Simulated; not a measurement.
# How many bands does the GW gap of ZnIF (1T monolayer (Janus)) need?

Aim: see how the G0W0 gap of ZnIF (1T monolayer (Janus)) on PBE moves with empty bands and screening cutoff, and what each rung costs.

Method: G0W0 on PBE, plane waves, PAW.

## (1) Starting point

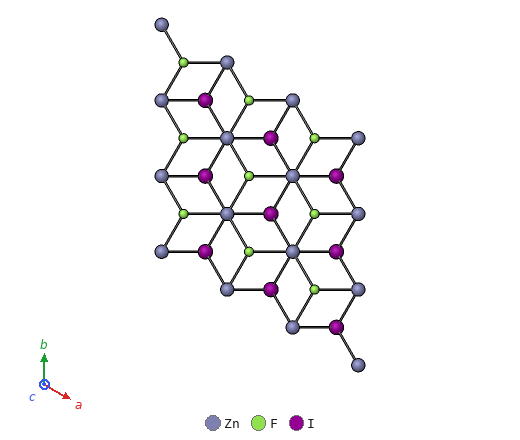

Start, viewed from above; zinc blue, fluorine green, iodine purple. 3×3×1 cells are drawn. Some periodic images of atoms are drawn too.

The cell holds 3 atoms: 1 Zn, 1 F and 1 I. Its edges and angles: a = 3.754 Å, b = 3.754 Å, c = 28.200 Å, α = 90.0°, β = 90.0°, γ = 120.0°. Vacuum lies along c.

The structure was relaxed with PBE. The runs that relaxed it are not among those shown. Spin-orbit coupling is left out unless a step names it. The default PAW set here is soft_2. Its files were made with PBE. The Coulomb interaction is cut off across the vacuum.

## (2) 75 empty bands, screening to 21 eV

Now the one-shot GW correction: screening in the RPA, then the self-energy of the levels asked for.

Contents of input.yaml:

```yaml
crystal:
  lattice:
    - [3.7535973276, 0.0, 0.0]
    - [-1.8767986638, 3.2507106413, 0.0]
    - [0.0, 0.0, 28.2]
  atoms:
    - { symbol: Zn, position: [0.0, 0.0, 0.5154609544] }
    - { symbol: F, position: [0.3333333333, 0.6666666667, 0.5444144043] }
    - { symbol: I, position: [0.6666666667, 0.3333333333, 0.4555855957] }
  periodic: [true, true, false]
kpoints:
  mp_grid: { grid: [6, 6, 1] }
hamiltonian:
  xc: pbe
scf:
  occupations: { method: fixed }
gw:
  n_empty_bands: 75
  ecut_chi: 21.0
  qp_bands: [v2, c2]
  qp_kpoints: band_edges
  screening: { model: contour_deformation }
```

On the command line:

```sh
dft run input.yaml --threads 4 --pin off --max-ram 13824MiB --backend cpu --events-out ev --progress --plain --runs-dir out
```

Numbers of over 12 decimals in the logs are rounded to 6 here.

The log of the run:

```text
Engine: dft, aarch64-unknown-linux-gnu
Pseudopotentials: kind: paw
Pseudopotential: Zn, paw, valence charge 12, recommended cutoff 420 eV (normal), Zn.paw
Pseudopotential: F, paw, valence charge 7, recommended cutoff 420 eV (normal), F.paw
Pseudopotential: I, paw, valence charge 17, recommended cutoff 420 eV (normal), I.paw
Functional definition: PBE
  parameter kappa = 0.804
  parameter beta = 0.066725
  exchange = pbe_x(kappa = kappa, mu = beta*pi^2/3)
  correlation = pbe_c(beta = beta)
Crystal: 3 atoms, lattice volume = 344.092 Å³
Basis set: ecut = 420 eV, 6779 PW (Γ)
Bands: 22, of which v1, the nominal top of the filled ones, is band 18 counted from 1 (17 counted from 0)
Symmetry: 6 space group operations
Space group: P3m1 (ITA 156), of the structure as read, at distance tolerance 7.0e-5 Å
k-points: 7 of 36 (time reversal used)
Non-local potential: Zn, projectors of the file, l = 0: 2, l = 1: 2, l = 2: 3, l = 3: 1
Non-local potential: F, projectors of the file, l = 0: 2, l = 1: 2, l = 2: 1
Non-local potential: I, projectors of the file, l = 0: 2, l = 1: 2, l = 2: 2, l = 3: 2
PAW form: soft (Blöchl's): semilocal exchange-correlation on the pseudo side does not see the compensation charge
PAW one-centre angular grid: Zn, 590 points (default); XC on 64 Gauss nodes
PAW one-centre angular grid: F, 110 points (default); XC on 64 Gauss nodes
PAW one-centre angular grid: I, 590 points (default); XC on 64 Gauss nodes
Initial density: superposition of atomic densities (neutral atoms: chi_scale 0, normalization atom), corrected by the library's trained network
Initial wavefunctions: pseudopotential atomic-orbital guess
Functional: x = pbe(κ = 0.804, μ = 0.219515), c = pbe(β = 0.066725)
SCF iter   1: F=—  HF=-11640.793864 eV  |F-HF|=—  |Δ(HF+E_count)|=         —  Δρ=1.40e-3  dr2=1.75e-2  ethr=1.77e-3  ⟨swp⟩=8.7  Hψ=859  notcnv=0  defer=13
preconditioner: auto → none  [insulator: Δε(μ)=1.389 eV  Ē_g=10.428 eV  n_scr=16 (ndim 8)  ℏωp=9.8 eV  f_vac=0.791  ε∞_Penn≈1.9]
SCF iter   2: F=—  HF=-11640.795034 eV  |F-HF|=—  |Δ(HF+E_count)|=   1.17e-3  Δρ=1.20e-3  dr2=2.60e-2  ethr=4.86e-5  ⟨swp⟩=5.3  Hψ=480  notcnv=0  defer=14
SCF iter   3: F=—  HF=-11640.791932 eV  |F-HF|=—  |Δ(HF+E_count)|=   3.10e-3  Δρ=7.28e-4  dr2=6.17e-3  ethr=4.86e-5  ⟨swp⟩=6.0  Hψ=365  notcnv=0  defer=14
SCF iter   4: F=—  HF=-11640.791318 eV  |F-HF|=—  |Δ(HF+E_count)|=   6.13e-4  Δρ=2.12e-4  dr2=4.73e-4  ethr=1.71e-5  ⟨swp⟩=4.0  Hψ=288  notcnv=0  defer=14
SCF iter   5: F=—  HF=-11640.791509 eV  |F-HF|=—  |Δ(HF+E_count)|=   1.90e-4  Δρ=9.56e-5  dr2=2.46e-5  ethr=1.31e-6  ⟨swp⟩=3.7  Hψ=347  notcnv=0  defer=14
SCF iter   6: F=—  HF=-11640.791553 eV  |F-HF|=—  |Δ(HF+E_count)|=   4.46e-5  Δρ=2.99e-5  dr2=2.06e-6  ethr=6.83e-8  ⟨swp⟩=2.9  Hψ=280  notcnv=0  defer=14
SCF iter   7: F=—  HF=-11640.791562 eV  |F-HF|=—  |Δ(HF+E_count)|=   8.30e-6  Δρ=1.43e-5  dr2=4.83e-7  ethr=5.72e-9  ⟨swp⟩=2.9  Hψ=332  notcnv=0  defer=14
SCF iter   8: F=-11640.791563 eV  HF=-11640.791563 eV  |F-HF|=2.26e-8  |Δ(HF+E_count)|=   8.80e-7  Δρ=4.42e-6  dr2=5.41e-8  ethr=2.78e-10  ⟨swp⟩=16.7  Hψ=1143  notcnv=0
SCF 1 converged in 8 iterations: F = -11640.791563 eV  dr2 = 5.41e-8
  greatest PAW one-centre occupation: 0.999 electrons in one spin orbital (limit 2), on the I atom at site 2 (counted from 0), in its partial waves of l = 2
NSCF: frozen V_eff on 7 k-points
G₀W₀ screening: q 1/7
[... further progress lines ...]
SCF converged after 8 iterations
Free energy (F): -11640.791563 eV
Harris-Foulkes:  -11640.791563 eV  (|F-HF|=2.26e-8)
Internal energy: -11640.791563 eV  (E = F + TS)
E sigma→0 (E₀):  -11640.791563 eV
Fermi energy:    -5.464160 eV
--- Per-component energies (eV) ---
  E_band       = -816.351817
  E_kinetic    = 524.255214
  E_local      = -59295.623147  (includes V_loc(G=0)·N_el)
  E_nonlocal   = 602.334965
  E_hartree    = 29260.758710
  E_xc         = -342.746154
  E_vxc        = -279.827027  (∫ρ·V_xc dr)
  E_paw        = -6850.011767  (= ΣΔE_a)
  E_vpaw       = -889.011691  (= ΣTr[D̂ρ^β])
  E_aug_tail   = 0.001733  (compensation charges beyond the density's cutoff)
  E_ewald      = 24460.238883
  E_smearing   = -0.000000  (= −TS)
  E_closure    = -0.000000  (closes the sum)
  Σ components = -11640.791563   (vs F -11640.791563, Δ=0.00e0)
--- Band table (eV; the first three rows and the last of 7) ---
  k-point 0: bands = [... 14 lower, -9.0310, -8.2418, -5.4642, -5.4642, -4.0506, -0.8301 (-0.8313°), -0.3092, 0.2504]
  k-point 1: bands = [... 14 lower, -9.1423, -8.0589, -6.8888, -5.7593, -3.5326, -0.4587 (-0.4599°), -0.2009, 0.5753]
  k-point 2: bands = [... 14 lower, -9.3866, -8.4666, -7.5609, -6.2288, -3.1608, -0.8731, 0.3631, 1.2455]
  k-point 6: bands = [... 14 lower, -9.4690, -8.9773, -7.9891, -6.9617, -2.8352, 0.0995, 1.1785, 1.5636]
  ° read free of the cell's end (the report's vacuum.weakly_bound_levels)
--- G₀W₀: contour deformation, 6 samples at zero and on the imaginary axis and 3 off it, 36 q-points, 75 empty bands' worth ---
  eigenvalues of the whole cell's RPA ε∞ on this k-mesh (on a slab, of 1 + 4πα/V) = 1.1297, 1.8963, 1.8963; static W/v taken at q = 0 is 0.684975
  gw.qp_kpoints: band_edges: 6 of 7 stored k-points solved, in 1 pass; an edge of the gap read off the rows below is read off those points alone
    valence top: of the k-points left out ik 4 came nearest to being solved in a further pass, in band 18 (counted from 1, as in the quasiparticle table): it holds the edge there only if its correction is more favourable than any solved in that band by at least 1.089 eV; those differ by 0.562 eV
    conduction bottom: of the k-points left out ik 4 came nearest to being solved in a further pass, in band 19 (counted from 1, as in the quasiparticle table): it holds the edge there only if its correction is more favourable than any solved in that band by at least 1.024 eV; those differ by 0.456 eV
  `?` marks the rows in doubt; gw_qp.tsv's column doubts and the gw_qp event give each row's grounds
    ik  band        ε_KS         Σx   Σc(E_QP)       V_xc       Z   E_QP_lin       E_QP  E_QP is
     0    17     -5.4642   -19.2140     2.0700   -16.6549  0.7823    -5.9618    -5.9532  root
     0    18     -5.4642   -19.2140     2.0700   -16.6549  0.7823    -5.9618    -5.9532  root
     0    19     -4.0506    -7.3420    -2.7563   -11.3789  0.8061    -2.6207    -2.7700  root ?
     0    20     -0.8301    -2.9265    -1.7791    -5.3442  0.8574    -0.1781    -0.1915  root
     1    17     -6.8888   -19.3964     2.4310   -16.2073  0.7530    -7.6766    -7.6468  root
     1    18     -5.7593   -19.3105     2.1561   -16.5911  0.7779    -6.3351    -6.3226  root
     1    19     -3.5326    -8.3416    -2.5225   -12.4621  0.7979    -2.0546    -1.9345  root ?
     1    20     -0.4587    -2.7802    -1.7921    -5.2228  0.8528     0.2065     0.1917  root
     2    17     -7.5609   -21.3687     3.0044   -17.2182  0.7519    -8.8186    -8.7069  root ?
     2    18     -6.2288   -19.8035     2.3504   -16.7557  0.7703    -6.9488    -6.9262  root
     2    19     -3.1608   -10.2638    -2.6757   -14.6563  0.7864    -1.5016    -1.4441  root
     2    20     -0.8731    -5.5156    -2.8477    -9.4697  0.8027     0.3134     0.2334  root ?
     3    17     -7.2257   -20.8443     2.7018   -17.1034  0.7612    -8.3364    -8.2647  root ?
     3    18     -6.4210   -20.1412     2.4480   -16.9329  0.7671    -7.2098    -7.1813  root
     3    19     -3.5350   -10.0669    -2.5245   -14.2695  0.7910    -1.9426    -1.8569  root
     3    20     -0.3697    -6.4931    -3.0936   -10.7733  0.7949     0.9271     0.8170  root ?
     5    17     -7.3131   -20.5790     2.8054   -16.8075  0.7470    -8.3447    -8.2792  root
     5    18     -7.1265   -21.1468     2.7402   -17.3735  0.7579    -8.2336    -8.1596  root ?
     5    19     -3.0461   -10.5015    -2.7008   -14.9307  0.7837    -1.3713    -1.3176  root
     5    20      0.1230    -5.7355    -3.0189    -9.8689  0.7855     1.3048     1.2376  root ?
     6    17     -7.9891   -23.4065     3.5649   -18.2350  0.7152    -9.4787    -9.5957  root ?
     6    18     -6.9617   -21.6652     2.6596   -17.9542  0.7668    -8.0853    -8.0131  root ?
     6    19     -2.8352   -10.8703    -2.8269   -15.4337  0.7789    -1.1261    -1.0987  root
     6    20      0.0995    -6.4102    -3.1204   -10.7370  0.7786     1.3787     1.3060  root ?
```

It took 20 s on 4 threads of Arm Neoverse V1, shared host; peak memory 0.93 GiB.

Reading the cycles: dr2 is the Hartree energy of the density residual (eV), the measure of convergence; HF is the Harris–Foulkes estimate of the energy, which meets the free energy F at convergence.

This step gave:

* bands summed: 93
* plane waves in the screening matrix: 87
* q-points in the mesh: 36
* G0W0 gap on the mesh: 3.183 eV
* k of the valence top: 0, 0, 0
* k of the conduction bottom: 0, 0, 0
* starting gap on the mesh: 1.414 eV
* Z at the valence top: 0.7823
* Z at the conduction bottom: 0.8061
* least direct G0W0 gap on the computed points: 3.183 eV

The gap on the mesh goes from 1.41 eV to 3.18 eV, a correction of +1.77 eV. The program marks an edge row as in doubt. Between the two edge states, bare exchange in place of the xc potential would open the gap by 6.60 eV, and correlation takes back 4.83 eV.

## (3) 212 empty bands, screening to 42 eV

Another rung: the empty bands reach about as high as the screening cutoff, so the two stay in balance.

input.yaml, as its differences from that of step 2:

```diff
@@ -17,4 +17,4 @@
 gw:
-  n_empty_bands: 75
-  ecut_chi: 21.0
+  n_empty_bands: 212
+  ecut_chi: 42.0
   qp_bands: [v2, c2]
```

The log of the run:

```text
[...]
Crystal: 3 atoms, lattice volume = 344.092 Å³
Basis set: ecut = 420 eV, 6779 PW (Γ)
Bands: 22, of which v1, the nominal top of the filled ones, is band 18 counted from 1 (17 counted from 0)
Symmetry: 6 space group operations
[...]
k-points: 7 of 36 (time reversal used)
[...]
SCF iter   1: F=—  HF=-11640.793864 eV  |F-HF|=—  |Δ(HF+E_count)|=         —  Δρ=1.40e-3  dr2=1.75e-2  ethr=1.77e-3  ⟨swp⟩=8.7  Hψ=859  notcnv=0  defer=13
[...]
SCF iter   8: F=-11640.791563 eV  HF=-11640.791563 eV  |F-HF|=2.26e-8  |Δ(HF+E_count)|=   8.80e-7  Δρ=4.42e-6  dr2=5.41e-8  ethr=2.78e-10  ⟨swp⟩=16.7  Hψ=1143  notcnv=0
SCF 1 converged in 8 iterations: F = -11640.791563 eV  dr2 = 5.41e-8
[...]
NSCF: frozen V_eff on 7 k-points
G₀W₀ screening: q 1/7
[... further progress lines ...]
SCF converged after 8 iterations
Free energy (F): -11640.791563 eV
[...]
Internal energy: -11640.791563 eV  (E = F + TS)
E sigma→0 (E₀):  -11640.791563 eV
Fermi energy:    -5.464160 eV
[...]
--- Band table (eV; the first three rows and the last of 7) ---
  k-point 0: bands = [... 14 lower, -9.0310, -8.2418, -5.4642, -5.4642, -4.0506, -0.8301 (-0.8313°), -0.3092, 0.2504]
  k-point 1: bands = [... 14 lower, -9.1423, -8.0589, -6.8888, -5.7593, -3.5326, -0.4587 (-0.4599°), -0.2009, 0.5753]
  k-point 2: bands = [... 14 lower, -9.3866, -8.4666, -7.5609, -6.2288, -3.1608, -0.8731, 0.3631, 1.2455]
  k-point 6: bands = [... 14 lower, -9.4690, -8.9773, -7.9891, -6.9617, -2.8352, 0.0995, 1.1785, 1.5636]
[...]
0    20     -0.8301    -2.9265    -1.8743    -5.3442  0.8563    -0.2776    -0.2867  root
     1    17     -6.8888   -19.3964     2.2934   -16.2073  0.7466    -7.8268    -7.7844  root
     1    18     -5.7593   -19.3105     1.9496   -16.5911  0.7700    -6.5554    -6.5291  root
     1    19     -3.5326    -8.3416    -2.9774   -12.4621  0.7934    -2.3012    -2.3895  root ?
     1    20     -0.4587    -2.7802    -1.9031    -5.2228  0.8524     0.0906     0.0807  root
     2    17     -7.5609   -21.3687     3.0782   -17.2182  0.7391    -8.7148    -8.6332  root ?
     2    18     -6.2288   -19.8035     2.1956   -16.7557  0.7621    -7.1187    -7.0810  root
     2    19     -3.1608   -10.2638    -3.1391   -14.6563  0.7791    -1.7561    -1.9075  root ?
     2    20     -0.8731    -5.5156    -3.0571    -9.4697  0.8001     0.0622     0.0240  root
     3    17     -7.2257   -20.8443     2.7086   -17.1034  0.7496    -8.3251    -8.2579  root ?
     3    18     -6.4210   -20.1412     2.3187   -16.9329  0.7585    -7.3532    -7.3105  root
     3    19     -3.5350   -10.0669    -2.9802   -14.2695  0.7833    -2.1877    -2.3126  root ?
     3    20     -0.3697    -6.4931    -3.3281   -10.7733  0.7914     0.6275     0.5825  root
     5    17     -7.3131   -20.5790     2.7869   -16.8075  0.7368    -8.3660    -8.2976  root ?
     5    18     -7.1265   -21.1468     2.7416   -17.3735  0.7473    -8.2301    -8.1582  root ?
     5    19     -3.0461   -10.5015    -2.8622   -14.9307  0.7758    -1.6100    -1.4790  root ?
     5    20      0.1230    -5.7355    -3.1930    -9.8689  0.7837     1.1024     1.0634  root
     6    17     -7.9891   -23.4065     4.0077   -18.2350  0.6992    -9.2477    -9.1528  root ?
     6    18     -6.9617   -21.6652     2.6731   -17.9542  0.7552    -8.0666    -7.9995  root ?
     6    19     -2.8352   -10.8703    -2.9677   -15.4337  0.7703    -1.3405    -1.2395  root ?
     6    20      0.0995    -6.4102    -3.3357   -10.7370  0.7768     1.1184     1.0906  root
```

Wall time 63 s (4 threads); peak memory 2 GiB; 4 min of CPU time.

This step gave:

```yaml
bands_summed: 230
plane_waves_in_the_screening_matrix: 179
q_points_in_the_mesh: 36
g0w0_gap_on_the_mesh: 3.228 eV
k_of_the_valence_top: 0, 0, 0
k_of_the_conduction_bottom: 0, 0, 0
starting_gap_on_the_mesh: 1.414 eV
z_at_the_valence_top: 0.7744
z_at_the_conduction_bottom: 0.8029
least_direct_g0w0_gap_on_the_computed_points: 3.228 eV
```

Against the run with 6×6×1 mesh, 75 empty bands, screening to 21 eV, the gap moves by +0.04 eV.

## (4) 457 empty bands, screening to 70 eV

input.yaml, as its differences from that of step 3:

```diff
@@ -16,5 +16,6 @@
   occupations: { method: fixed }
+  convergence: { dr2_threshold: 1.0e-10 }
 gw:
-  n_empty_bands: 212
-  ecut_chi: 42.0
+  n_empty_bands: 457
+  ecut_chi: 70.0
   qp_bands: [v2, c2]
```

The log of the run:

```text
[...]
Crystal: 3 atoms, lattice volume = 344.092 Å³
Basis set: ecut = 420 eV, 6779 PW (Γ)
Bands: 22, of which v1, the nominal top of the filled ones, is band 18 counted from 1 (17 counted from 0)
Symmetry: 6 space group operations
[...]
k-points: 7 of 36 (time reversal used)
[...]
5    20      0.1229    -5.7354    -3.2951    -9.8688  0.7826     0.9864     0.9612  root
     6    17     -7.9892   -23.4067     4.0151   -18.2352  0.6967    -9.2431    -9.1456  root ?
     6    18     -6.9618   -21.6654     2.5911   -17.9544  0.7495    -8.1690    -8.0817  root ?
     6    19     -2.8353   -10.8704    -3.3709   -15.4338  0.7664    -1.5282    -1.6428  root ?
     6    20      0.0994    -6.4101    -3.4718   -10.7370  0.7802     0.9761     0.9545  root
[key lines of the parts left out:]
SCF converged after 11 iterations
Free energy (F): -11640.791563 eV
Fermi energy:    -5.464269 eV
```

The job ended after 5 min (4 threads; peak memory 4.7 GiB).

This step gave:

- bands summed: 475
- plane waves in the screening matrix: 501
- G0W0 gap on the mesh: 3.324 eV
- k of the valence top: 0, 0, 0
- k of the conduction bottom: 0, 0, 0
- starting gap on the mesh: 1.414 eV
- least direct G0W0 gap on the computed points: 3.324 eV

Against the run with 6×6×1 mesh, 212 empty bands, screening to 42 eV, the gap moves by +0.10 eV.

## (5) 840 empty bands, screening to 105 eV

input.yaml, as its differences from that of step 4:

```diff
@@ -16,6 +16,5 @@
   occupations: { method: fixed }
-  convergence: { dr2_threshold: 1.0e-10 }
 gw:
-  n_empty_bands: 457
-  ecut_chi: 70.0
+  n_empty_bands: 840
+  ecut_chi: 105.0
   qp_bands: [v2, c2]
```

The log of the run:

```text
[...]
Crystal: 3 atoms, lattice volume = 344.092 Å³
Basis set: ecut = 420 eV, 6779 PW (Γ)
Bands: 22, of which v1, the nominal top of the filled ones, is band 18 counted from 1 (17 counted from 0)
Symmetry: 6 space group operations
[...]
k-points: 7 of 36 (time reversal used)
[...]
5    20      0.1230    -5.7355    -3.3687    -9.8689  0.7827     0.9079     0.8878  root
     6    17     -7.9891   -23.4065     3.9656   -18.2350  0.6948    -9.3130    -9.1949  root ?
     6    18     -6.9617   -21.6652     2.5035   -17.9542  0.7470    -8.2925    -8.1691  root ?
     6    19     -2.8352   -10.8703    -3.4848   -15.4337  0.7648    -1.6838    -1.7566  root ?
     6    20      0.0995    -6.4102    -3.5525   -10.7370  0.7788     0.8889     0.8738  root
[key lines of the parts left out:]
SCF converged after 8 iterations
Free energy (F): -11640.791563 eV
Fermi energy:    -5.464160 eV
```

Elapsed: 20 min, on 4 threads; peak memory 9.8 GiB; 78 min of CPU time.

Numbers from this step:

```yaml
bands_summed: 858
plane_waves_in_the_screening_matrix: 845
g0w0_gap_on_the_mesh: 3.383 eV
k_of_the_valence_top: 0, 0, 0
k_of_the_conduction_bottom: 0, 0, 0
starting_gap_on_the_mesh: 1.414 eV
least_direct_g0w0_gap_on_the_computed_points: 3.383 eV
```

Against the run with 6×6×1 mesh, 457 empty bands, screening to 70 eV, the gap moves by +0.06 eV.

[end of part 1 of 2]

[Paths, hosts, dates, memory and timing lines, banners, echoed tables and standing remarks are left out of the program output.]

[Logs are printed without paths, hosts, clocks, repeated set-up lines and the standing remarks that a program may print on its own settings, such as how far it seeks lower states.]

[Runs of the session that timed out or met a known fault of the program may be left out.]

[Cells called generated may have been cut or substituted from an entry of the Crystallography Open Database or the Materials Project.]

[Hosts, paths, dates, database ids (printed as entryN), source tags and the programs' standing remarks are cut or masked in the printed files.]
